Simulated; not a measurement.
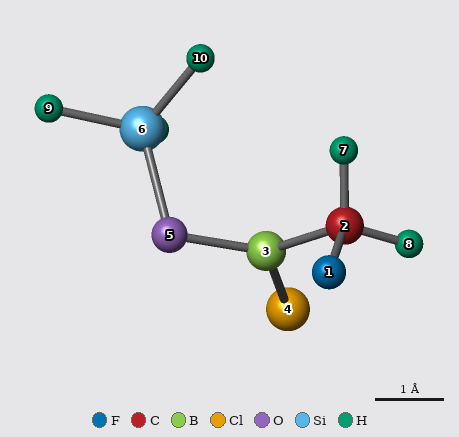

This is the input geometry for a relaxation of CH$_{5}$BClFOSi (coarse preliminary run). The picture is a ball-and-stick view, seen from a free direction.

The start comes from a force field.

All numbers below come from RKS PBE-D4/def2-SVP.

Input file:
```yaml
crystal:
  periodic: [false, false, false]
  atoms:
    - {symbol: F, position_ang: [-2.479800, -0.381000, -0.689100]}
    - {symbol: C, position_ang: [-1.712100, -0.031300, 0.366900]}
    - {symbol: B, position_ang: [-0.374200, -0.829800, 0.222700]}
    - {symbol: Cl, position_ang: [0.184200, -2.076800, 1.509900]}
    - {symbol: O, position_ang: [0.482100, -0.697900, -0.985300]}
    - {symbol: Si, position_ang: [1.647500, 0.539600, -0.612500]}
    - {symbol: H, position_ang: [-1.473600, 1.063400, 0.374300]}
    - {symbol: H, position_ang: [-2.181200, -0.286200, 1.306600]}
    - {symbol: H, position_ang: [2.533900, 0.715900, -1.732000]}
    - {symbol: H, position_ang: [0.982700, 1.806500, -0.306200]}
    - {symbol: H, position_ang: [2.455900, 0.120700, 0.565200]}
basis:
  gaussian: {orbitals: def2-SVP}
hamiltonian: {xc: pbe, dispersion: d4}
relax: {f_tol: 0.03, max_steps: 200}
```

Launched with:
```bash
dft run in.yaml --threads 4 --pin off --events-out ev --progress --plain --max-ram 10444MiB
```

Where does the relaxation end?

The atom that moves furthest after the best rigid fit is Cl4 (1.87 Å). By element the largest moves are Cl 1.87 Å, H 1.46 Å, O 0.94 Å, B 0.72 Å, C 0.48 Å, Si 0.38 Å. Near-neighbour distances that change, for instance: B3–O5 1.487 → 1.346 Å, B3–Cl4 1.877 → 1.797 Å, Si6–H9 1.439 → 1.496 Å, C2–H8 1.081 → 1.117 Å. Bond angles that change, for instance: B3–O5–Si6 105.9° → 130.7°, F1–C2–B3 106.4° → 113.0°, C2–B3–Cl4 122.0° → 117.1°. Among other motions, groups turn about B3–O5 by about 90°, C2–B3 by about 60°. Over 23 accepted moves (24 points after the start) the energy falls by 1.070 eV. The largest force component goes from 3.2 to 0.0097 eV/Å. The line search rejected the trial step at point 13 of the run, counted from 0. The forces were under the threshold at step 14 (counted from 0), but the run went on from there. The run took 36 s on 4 threads of Arm Neoverse V2, on a shared host.

Step by step:

| step | E − E(0), eV | largest force component, eV/Å | note |
| --- | --- | --- | --- |
| 0 | 0.0000 | 3.2440 |  |
| 1 | -0.4514 | 1.9421 |  |
| 2 | -0.6078 | 1.3208 |  |
| 3 | -0.7092 | 0.5942 |  |
| 4 | -0.8034 | 0.4047 |  |
| 5 | -0.8492 | 0.4843 |  |
| 6 | -0.9207 | 0.2869 |  |
| 7 | -0.9720 | 0.2726 |  |
| 8 | -1.0008 | 0.4585 |  |
| 9 | -1.0176 | 0.3868 |  |
| 10 | -1.0426 | 0.1239 |  |
| 11 | -1.0456 | 0.0493 |  |
| 12 | -1.0470 | 0.0407 |  |
| 13 | -1.0468 | 0.1167 | rejected |
| 14 | -1.0479 | 0.0259 |  |
| 15 | -1.0494 | 0.0602 |  |
| 16 | -1.0503 | 0.1446 |  |
| 17 | -1.0520 | 0.1291 |  |
| 18 | -1.0574 | 0.2491 |  |
| 19 | -1.0584 | 0.2611 |  |
| 20 | -1.0638 | 0.1573 |  |
| 21 | -1.0677 | 0.0497 |  |
| 22 | -1.0689 | 0.0611 |  |
| 23 | -1.0695 | 0.0425 |  |
| 24 | -1.0698 | 0.0097 |  |

The structure at the end:

```xyz
11

F    -2.4732   -0.2394   -1.0263
C    -2.0358   -0.3812    0.2814
B    -0.4780   -0.1536    0.4417
Cl    0.2062   -0.3025    2.0970
O     0.3232    0.1394   -0.5989
Si    2.0088    0.4252   -0.6629
H    -2.5860    0.3320    0.9425
H    -2.3034   -1.3977    0.6604
H     2.3099    0.6820   -2.1060
H     2.3476    1.6260    0.1691
H     2.7460   -0.7871   -0.1774
```

The end point in the same view:

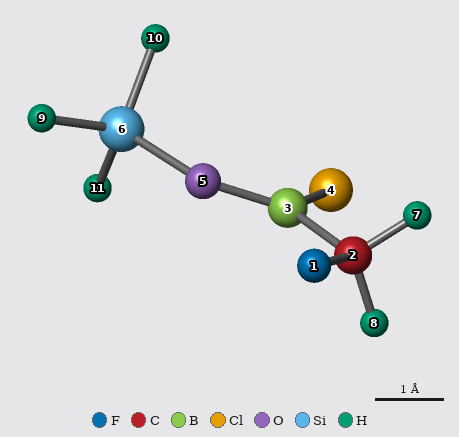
